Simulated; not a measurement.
## Two runs on CH₂O₂Si

System: CH₂O₂Si.
Method of run 1: RKS PBE0-D4/def2-TZVP.

Text and figures count atoms from 1; the logs count them from 0 in places.

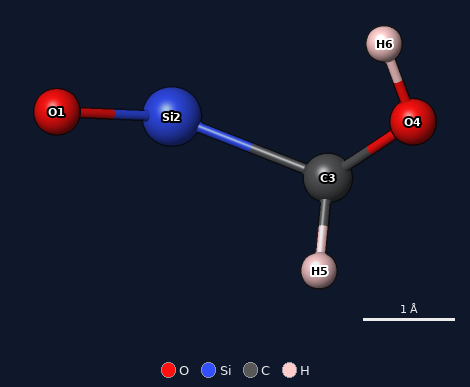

The input geometry (ball-and-stick view, seen at a tilt; atoms are numbered from 1 in the order of the input). Bond lengths as drawn: C–H 1.10 Å, C–O 1.33 Å, C–Si 1.89 Å, H–O 0.97 Å and O–Si 1.52 Å.

### The input, run 1
```yaml
crystal:
  periodic: [false, false, false]
  atoms:
    - { symbol: O, position_ang: [0.310848, -2.592387, -0.301856] }
    - { symbol: Si, position_ang: [-0.398297, -1.338547, 0.192728] }
    - { symbol: C, position_ang: [0.199574, 0.4459, 0.372894] }
    - { symbol: O, position_ang: [0.935948, 0.921545, 1.37124] }
    - { symbol: H, position_ang: [0.656297, 0.764682, -0.574395] }
    - { symbol: H, position_ang: [1.129546, 0.220354, 2.006218] }
basis:
  gaussian: { orbitals: def2-TZVP }
hamiltonian:
  xc: pbe0
  dispersion: d4
output:
  forces: true
```

Launched with:
```bash
dft run input.yaml --threads 1 --pin off --max-ram 2560MiB --backend cpu --events-out ev --progress --plain --runs-dir out
```

Hardware: 1 thread of Arm Neoverse N1, 98 GiB of memory available, shared host.

### Output (run 1)
```
Engine: dft, aarch64-unknown-linux-gnu
Functional definition: PBE0
  parameter a = 0.25
  parameter kappa = 0.804
  parameter beta = 0.06672455060314922
  exchange = (1 - a)*pbe_x(kappa = kappa, mu = beta*pi^2/3) + a*exact_x
  correlation = pbe_c(beta = beta)
838 factors; their error is unknown
mean field evaluation 1: about -13014.5040 eV, gradient 8.5e1 eV
mean field evaluation 2: about -12942.6565 eV, gradient 1.9e2 eV
mean field evaluation 4: about -13020.8584 eV, gradient 5.9e1 eV
mean field evaluation 8: about -13030.4715 eV, gradient 4.1e-1 eV
mean field evaluation 16: about -13030.5108 eV, gradient 5.6e-3 eV
mean field -13030.51078329 eV, -478.8624388886 hartree, gradient 2.0e-5 eV, S^2 0.000000; 0 other end points of the search recorded, 0 dependent functions left out
the calculation of the forces begins
reference -13030.51080883 eV, -478.8624398270 hartree; 19, 19 occupied and 123, 123 virtual orbitals, 838 factors
Total energy: -13030.60143118 eV, -478.8657701368 hartree
Atom 0 at     0.310848    -2.592387    -0.301856 Å, force     0.134733    -0.463291    -0.022335 eV/Å
Atom 1 at    -0.398297    -1.338547     0.192728 Å, force    -0.401521     2.682430     0.300331 eV/Å
Atom 2 at     0.199574     0.445900     0.372894 Å, force     2.744912    -3.801395    -1.462955 eV/Å
Atom 3 at     0.935948     0.921545     1.371240 Å, force    -0.922925     0.706097     1.215009 eV/Å
Atom 4 at     0.656297     0.764682    -0.574395 Å, force    -1.650491     0.758471    -0.199588 eV/Å
Atom 5 at     1.129546     0.220354     2.006218 Å, force     0.095292     0.117689     0.169538 eV/Å
Dipole moment:     0.040030     0.446196     0.368431 e Å
```

For run 2 the input was changed thus:
```diff
-    - { symbol: O, position_ang: [0.935948, 0.921545, 1.37124] }
-    - { symbol: H, position_ang: [0.656297, 0.764682, -0.574395] }
-    - { symbol: H, position_ang: [1.129546, 0.220354, 2.006218] }
+    - { symbol: O, position_ang: [-0.507161, 1.534517, 0.088963] }
+    - { symbol: H, position_ang: [0.642261, 0.573007, 1.370615] }
+    - { symbol: H, position_ang: [-0.255001, 1.879271, -0.777008] }
```

Predict how the results change.

With the same method and basis, run 2 lies 32.6 kcal/mol lower. The largest force goes from 4.912 to 1.095 eV/Å.

### Output (run 2)
```
Engine: dft, aarch64-unknown-linux-gnu
Functional definition: PBE0
  parameter a = 0.25
  parameter kappa = 0.804
  parameter beta = 0.06672455060314922
  exchange = (1 - a)*pbe_x(kappa = kappa, mu = beta*pi^2/3) + a*exact_x
  correlation = pbe_c(beta = beta)
838 factors; their error is unknown
mean field evaluation 1: about -13019.3906 eV, gradient 7.9e1 eV
mean field evaluation 2: about -12958.1788 eV, gradient 1.8e2 eV
mean field evaluation 4: about -13030.1213 eV, gradient 2.6e1 eV
mean field evaluation 8: about -13031.8843 eV, gradient 1.7e-1 eV
mean field evaluation 16: about -13031.9249 eV, gradient 9.5e-4 eV
mean field -13031.92486424 eV, -478.9144054050 hartree, gradient 2.2e-5 eV, S^2 0.000000; 0 other end points of the search recorded, 0 dependent functions left out
the calculation of the forces begins
reference -13031.92489037 eV, -478.9144063653 hartree; 19, 19 occupied and 123, 123 virtual orbitals, 838 factors
Total energy: -13032.01340674 eV, -478.9176592818 hartree
Atom 0 at     0.310848    -2.592387    -0.301856 Å, force    -0.266810     0.001235    -0.017619 eV/Å
Atom 1 at    -0.398297    -1.338547     0.192728 Å, force     0.697076     0.381925     0.059396 eV/Å
Atom 2 at     0.199574     0.445900     0.372894 Å, force     0.246965    -0.608903    -0.095411 eV/Å
Atom 3 at    -0.507161     1.534517     0.088963 Å, force     0.091988     1.090259    -0.032299 eV/Å
Atom 4 at     0.642261     0.573007     1.370615 Å, force    -0.311004    -0.472205     0.332833 eV/Å
Atom 5 at    -0.255001     1.879271    -0.777008 Å, force    -0.458216    -0.392311    -0.246899 eV/Å
Dipole moment:    -0.191294     0.841218    -0.011170 e Å
```

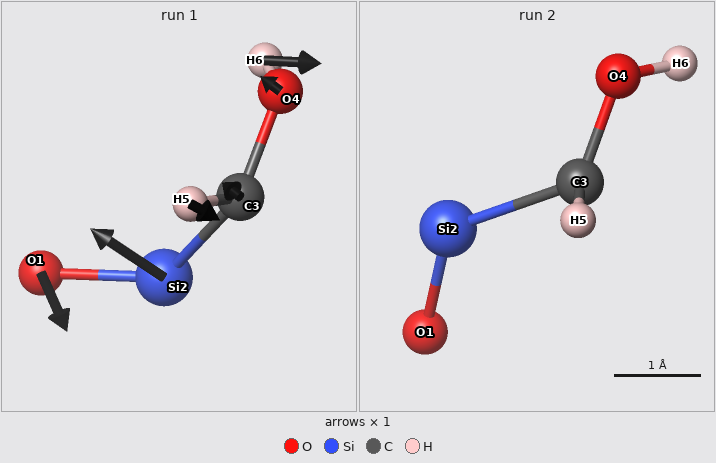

The two input geometries at one scale (ball-and-stick view, seen at a tilt). The black arrows on the first give the shifts of the atoms after the best rigid fit, at true length. The largest move after the best rigid fit is that of Si2, 1.07 Å. Largest moves by element: Si 1.07 Å, O 0.78 Å, H 0.71 Å, C 0.34 Å.

### The two runs side by side

```tsv
quantity	run 1	run 2
outcome	converged	converged
total energy (hartree)	−478.865770	−478.917659
largest force (eV/Å)	4.912	1.095
basis functions	142	142
wall time (shared host)	6.6 s	6.4 s
```
